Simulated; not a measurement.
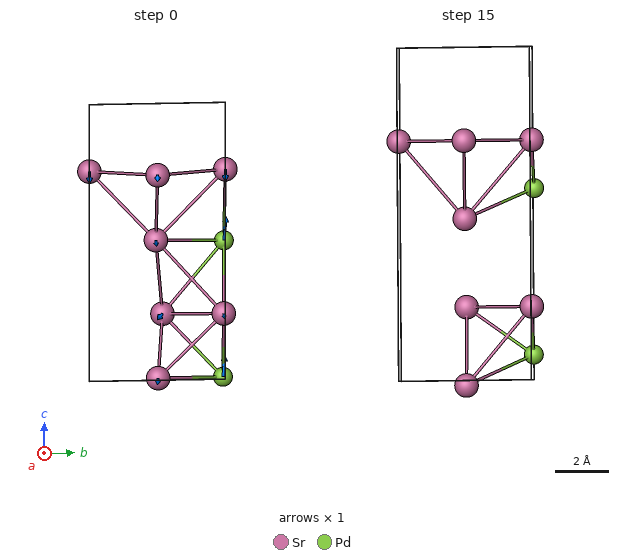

The structure of a crystal of Sr₃Pd (a generated structure, set up in P1) (coarse preliminary run) before (left) and after (right) a relaxation, at one scale. The blue arrows give the displacements (the part carried along by the change of the cell is left out), at their true length.

The picture is a ball-and-stick view of the cell of the calculation, seen along the a axis.

Theory: DFT PBE, scalar-relativistic, plane waves, PAW.

Input
```yaml
crystal:
  lattice:
    - [5.2276976955, 0.1079038561, -0.0149314625]
    - [0.1079038561, 5.2215343713, 0.045348732]
    - [-0.029862925, 0.090697464, 10.6250900089]
  atoms:
    - { symbol: Sr, position: [0.5003590894, 0.5066630657, 0.0075023301] }
    - { symbol: Sr, position: [0.5035341843, 0.489920048, 0.5063199638] }
    - { symbol: Sr, position: [0.4940280524, -0.0107398691, 0.2371182008] }
    - { symbol: Sr, position: [0.4769419719, 0.0007254674, 0.7582354149] }
    - { symbol: Sr, position: [0.0273754845, 0.5381938344, 0.2399804093] }
    - { symbol: Sr, position: [-0.030431012, 0.5021658055, 0.740879406] }
    - { symbol: Pd, position: [0.0118935905, -0.0168402441, 0.0085996189] }
    - { symbol: Pd, position: [0.016298639, -0.0100881077, 0.5013646562] }
basis:
  ecutwfc: 420
kpoints:
  mp_grid: { grid: [4, 4, 2] }
hamiltonian:
  xc: pbe
scf:
  occupations: { method: gaussian, width: 0.2 }
  lower_state_search: "off"
output:
  forces: true
  stress: true
  eigenvalues: true
relax:
  adjacent_minimum: "off"
  f_tol: 0.025
  max_steps: 60
  cell: { stress_tol: 0.25 }
```

Launched with:
```bash
dft run input.yaml --threads 1 --pin off --max-ram 2048MiB --backend cpu --events-out ev --progress --plain --runs-dir out
```

**Describe what moved and what it gained.**

The run was cut off at its time limit before the relaxation converged, so the last structure is only a point on the way. After 12 accepted moves (15 points after the start) the energy has fallen by 93.3 meV per atom. Largest force component: 0.67 eV/Å at the start, 0.034 eV/Å at the end. Pressure: 0.52 GPa at the start and 0.05 GPa at the end. The line search rejected the trial steps at points 8, 10 of the run. The SCF was repeated once at an unchanged geometry on a basis and grid sized afresh for the cell, which shifted the energy by 5.1 meV per atom at most. Pd8 moves most relative to the cell: 0.94 Å along [0 1 3]. Largest moves by element: Pd 0.94 Å, Sr 0.52 Å. The drawn cell changes as follows: a 5.229 → 5.109 Å (−2.3 %), b 5.223 → 5.100 Å (−2.3 %), c 10.626 → 12.795 Å (+20.4 %), α 89.0° → 89.6°, γ 87.6° → 89.9°; the volume changes by +15.0 %. Among the contacts that change: Sr4–Pd7 3.617 → 5.276 Å, Sr5–Pd8 3.674 → 5.254 Å, Sr3–Pd8 3.768 → 5.182 Å, Sr6–Pd7 3.839 → 5.222 Å. The space group stays P1 (No. 1).

The PBE cell relaxation behind this (8 atoms in its input) was stopped at its time limit after 5.2 min of wall time on one thread of Intel Xeon Platinum 8488C (Sapphire Rapids), with a peak memory of 0.75 GiB. The host was shared with other jobs. The program was a development build.
